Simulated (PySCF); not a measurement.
# C₅H₅OPS (SMILES Cc1pcsc1C=O): what the fields show

Input file:

```
{"job": {"kind": "uv", "xc": "CAM-B3LYP", "basis": "def2-SVPD", "nstates": 8, "ntriplets": 3}, "charge": 0, "multiplicity": 1}
C     -1.082097    -1.335604    -0.591477
C      0.130803    -0.570604    -0.182923
P      1.740263    -1.311015    -0.248363
C      2.512652     0.100822     0.332138
S      1.571138     1.473640     0.694587
C      0.063515     0.732812     0.259693
C     -1.133192     1.537316     0.396006
O     -2.257612     1.181396     0.137425
H     -0.811639    -2.341621    -0.905625
H     -1.790169    -1.390922     0.234929
H     -1.594569    -0.825688    -1.406874
H      3.573601     0.191774     0.488379
H     -0.927082     2.558181     0.774376
```

Launched as:

```sh
OMP_NUM_THREADS=1 python probes_run.py task.json out
```

Geometry: GFN2-xTB.

Level of theory: CAM-B3LYP/def2-SVPD, SCF density, gas phase in PySCF.

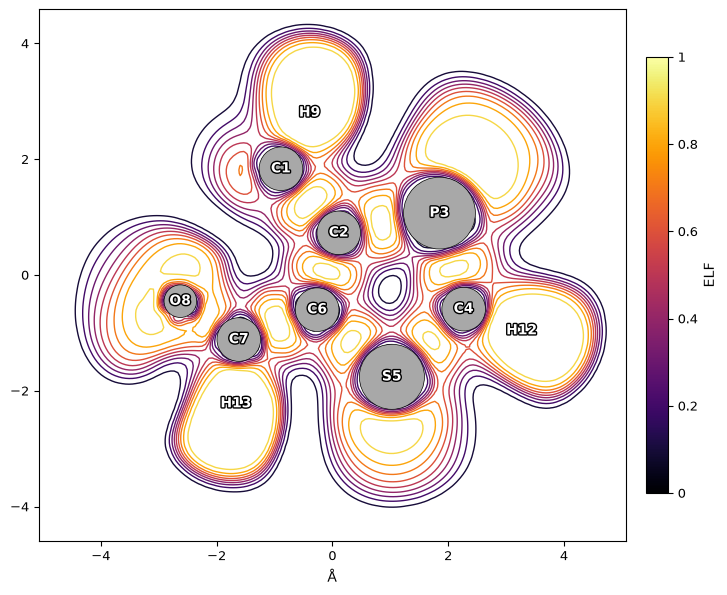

Figure 1. Electron localisation function on the plane of atoms C2, C6 and C7. Grey discs cover the atomic cores.

Interpret the plot.

The section cuts through C, P, S, O and H sites.
C–O (1.21 Å): the ELF peaks at about 0.90 between the atoms (a short, multiple covalent bond).
C–C (1.38 Å): the ELF peaks at about 0.95 between the atoms; localised, covalent bonding.
C–S (1.70 Å): the ELF peaks at about 0.90 between the atoms: localised, covalent bonding.
C–P (1.71 Å): the ELF peaks at about 0.95 between the atoms: a covalent bond.
C–H (1.08 Å): the ELF climbs to about 1 towards the hydrogen, as it does in any bond to H; an ordinary covalent bond to hydrogen.
The ELF also peaks beside S5, O8 and P3, away from the bonds: lone-pair regions.

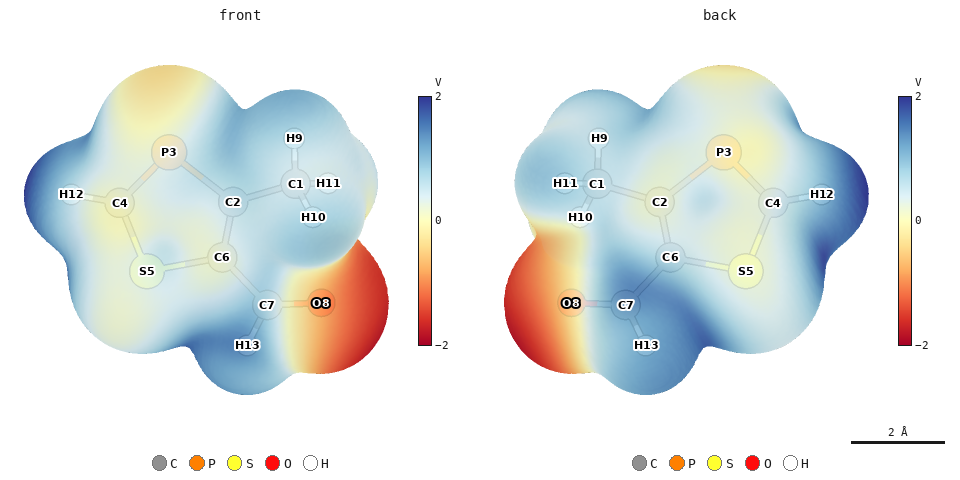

Figure 2. The molecular electrostatic potential painted on the density surface at 0.004 e/bohr³, seen from the front and from behind; red is negative and blue positive.

Where is the surface potential most negative and most positive?

The most negative region (about −1.8 V) lies over O8, the most positive (about +1.9 V) over S5 and H12. O8 is a likely acceptor of a hydrogen bond.

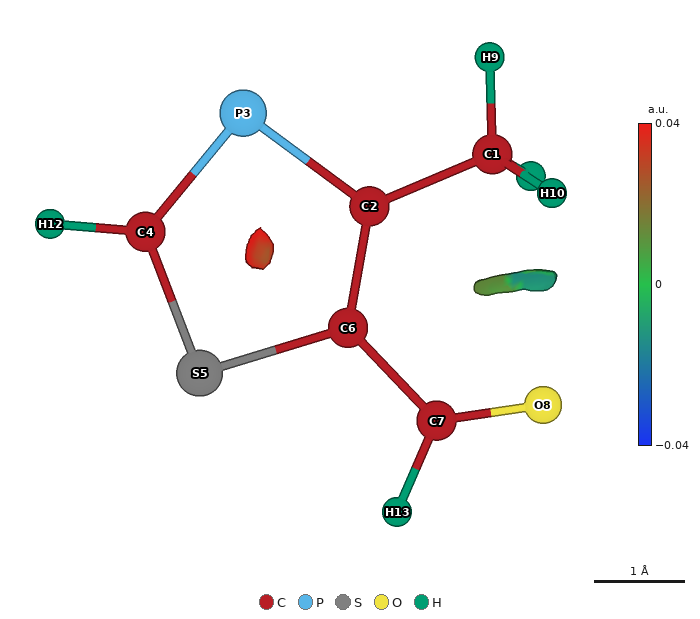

Figure 3. Non-covalent interaction (NCI) plot: the surface where the reduced density gradient is 0.4, for densities under 0.05 a.u., coloured by sign(λ₂)ρ; seen across its widest extent.

Which non-covalent interactions does the plot reveal?

Between C1 and H10 on one side and O8 and C7 on the other: a weak contact, attractive (blue-green) on one side and crowded (olive to red) on the other; inside the ring or cage of C2, P3, C4, S5 and C6: steric crowding (red).

Timing: the TDDFT CAM-B3LYP/def2-SVPD run behind this (13 atoms in its input) took 82 s (wall time) on one thread of Arm Neoverse N1, with a peak memory of 0.97 GiB. The host was shared with other jobs, which can slow a run.
